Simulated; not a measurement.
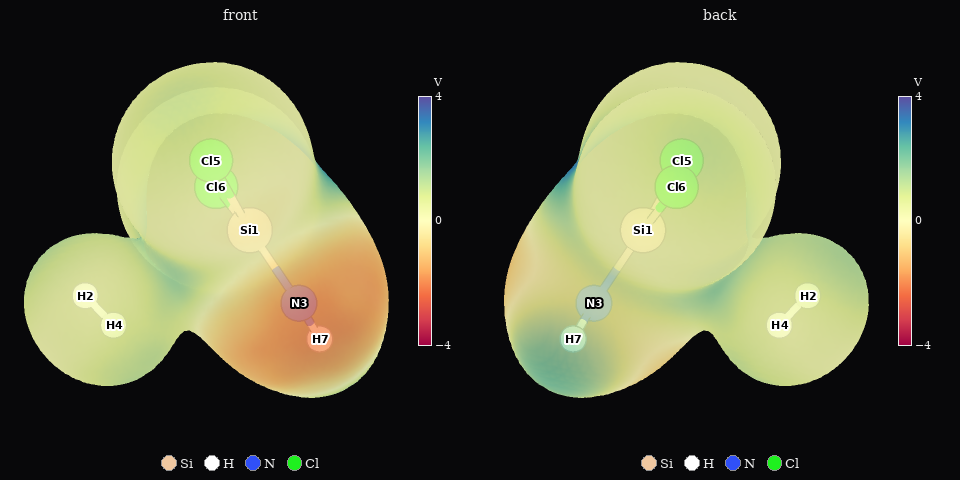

Figure 1: Cl2HNSi···H2. The molecular electrostatic potential painted on the density surface at 0.004 e/bohr³, seen from the front and from behind; the colour scale runs from red (negative) to blue (positive).

The product side of a reaction path; geometry: PBE0-D4/def2-TZVP.

The calculation used RKS PBE0-D4/def2-TZVPP.

```yaml
atoms:
  - { symbol: Si, position_ang: [-0.4958, 0.5384, 0.4350] }
  - { symbol: H, position_ang: [1.6905, -1.5606, -0.1326] }
  - { symbol: N, position_ang: [-0.7954, 1.0881, -1.0139] }
  - { symbol: H, position_ang: [1.5154, -1.1837, -0.7550] }
  - { symbol: Cl, position_ang: [0.9118, 1.4173, 1.5609] }
  - { symbol: Cl, position_ang: [-1.3197, -0.9697, 1.5039] }
  - { symbol: H, position_ang: [-1.5068, 0.6702, -1.5983] }
```

### Which sites attract a positive test charge, and which a negative one?

A positive charge is drawn to the negative regions and a negative charge to the positive ones. The most negative region (about −2.0 V) lies over N3, the most positive (about +3.0 V) over Si1. Cl5 shows a σ-hole: about +1.0 V at the tip opposite its bond, against about +0.2 V on its flanks. Cl6 shows a σ-hole: about +1.1 V at the tip opposite its bond, against about +0.3 V on its flanks. N3 is a likely acceptor of a hydrogen bond.

Timing: the PBE0-D4/def2-TZVPP run behind this (7 atoms in its input) took 3.8 s of wall time on 4 threads of Intel Xeon at 2.5 GHz. The command was `dft run in.yaml --threads 4 --pin off --events-out ev --progress --plain --max-ram 9574MiB`. The host was shared, so the time is rough. The program was a development build.
